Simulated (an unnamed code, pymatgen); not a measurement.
## Sc₆S, a series: vacancies on the Sc site 1

Space group P-31m (no. 162), a = 5.9107 Å, c = 5.4679 Å.

| site | atom | x | y | z |
| --- | --- | --- | --- | --- |
| 6k | Sc | 0.3481 | 0.3481 | 0.7442 |
| 1a | S | 0 | 0 | 0 |

The structure is made up (other elements in a known structure type) and was relaxed with DFT (PBE) in that symmetry; it need not be stable.

The pattern is calculated, not measured: kinematic powder X-ray diffraction, neutral independent atoms without anomalous dispersion, Lorentz-polarisation factor of an unpolarised beam without monochromator (pymatgen; no thermal factor). In this Laue class inequivalent planes fall at the same angle; a line is named by one strong member, which may differ between radiations.

Radiation: Co Kα1 X-rays, λ = 1.78896 Å; lines of intensity 0.1 or more. Sites are counted in the order of the table. The series: vacancies on the Sc site 1. At x = 0.2 the mixed sites hold 0.8 Sc (multiplicity 6), and the other members scale with x.

The cell is held, so positions stay and only intensities move (strongest line of each pattern = 100).

| 2θ (°) | hkl | x = 0 | 0.05 | 0.1 | 0.2 |
| --- | --- | --- | --- | --- | --- |
| 18.83 | 001 | 1.4 | 1.6 | 1.9 | 2.5 |
| 20.13 | 100 | 2.5 | 2.9 | 3.5 | 4.9 |
| 27.70 | 101 | 6.2 | 6.8 | 7.6 | 9.5 |
| 35.24 | 110 | 13.4 | 12.9 | 12.3 | 11.1 |
| 38.20 | 002 | 19.6 | 19.3 | 18.9 | 18.0 |
| 40.25 | 2 -1 1 | 100.0 | 100.0 | 100.0 | 100.0 |
| 40.91 | 200 | 3.5 | 3.7 | 3.9 | 4.4 |
| 43.55 | 102 | 3.2 | 3.4 | 3.7 | 4.3 |
| 45.40 | 201 | 1.3 | 1.4 | 1.6 | 2.0 |
| 52.94 | 112 | 21.7 | 22.1 | 22.6 | 23.6 |
| 55.08 | 210 | 0.9 | 1.0 | 1.1 | 1.4 |
| 58.74 | 211 | 2.6 | 2.8 | 2.9 | 3.3 |
| 58.78 | 003 | 0.4 | 0.4 | 0.4 | 0.5 |
| 62.79 | 103 | 0.4 | 0.5 | 0.5 | 0.7 |
| 63.23 | 300 | 19.2 | 19.4 | 19.6 | 20.1 |

Among lines that reach an intensity of 2 and stay in both lists, at x = 0.2 100 rises most in proportion (2.5 to 4.9) and 110 falls most (13.4 to 11.1). Each list is scaled to its own strongest line, so a change of that line moves all others; ratios of lines are what counts.

The same ends with neutrons of λ = 2.52 Å (isotropic B of 0.6 Å² (Sc) and 0.85 Å² (S)), 2θ from 10° to 80°, the lines of either list (24 at most); a dash means under 0.1:

```
2θ (°)  hkl  x = 0    0.2
 39.41  101    0.4    0.7
 50.47  110   17.9   17.1
 54.89  002   22.7   22.2
 57.98  111  100.0  100.0
 58.98  200    1.5    1.7
 63.00  102    1.0    1.2
 65.85  201    0.1    0.2
 77.78  112   25.3   26.1
```

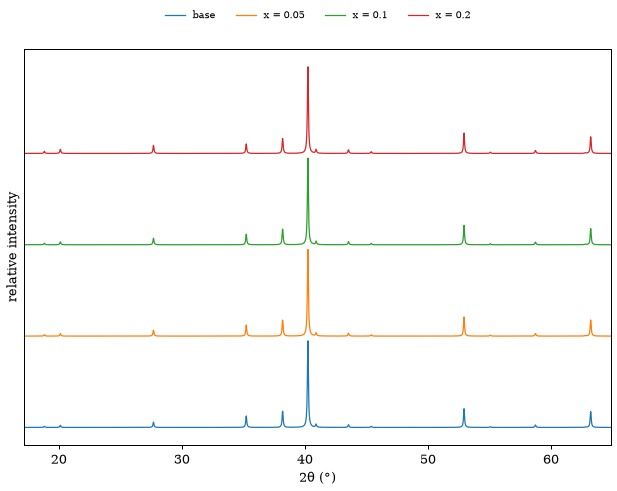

The series, stacked from the base upward.

Measured cost of this study's runs, whether or not they are used above (Sc6S), all on 4 threads of AMD EPYC 7B13 (Zen 3), shared host:

| program | run | level | atoms | k-mesh | cutoff | runs | wall time |
| --- | --- | --- | --- | --- | --- | --- | --- |
| pymatgen | X-ray powder pattern | – | – | – | – | 4 | 1.6 to 2 s each |
| pymatgen | neutron powder pattern | – | – | – | – | 2 | 1.7 to 1.8 s each |
| unnamed code | cell relaxation | PBE | 7 | 5×5×5 | 420 eV | 1 | 14 s |

[Logs are printed without paths, hosts, clocks, repeated set-up lines and the standing remarks that a program may print on its own settings, such as how far it seeks lower states.]

[A formula made up here can match a known compound.]
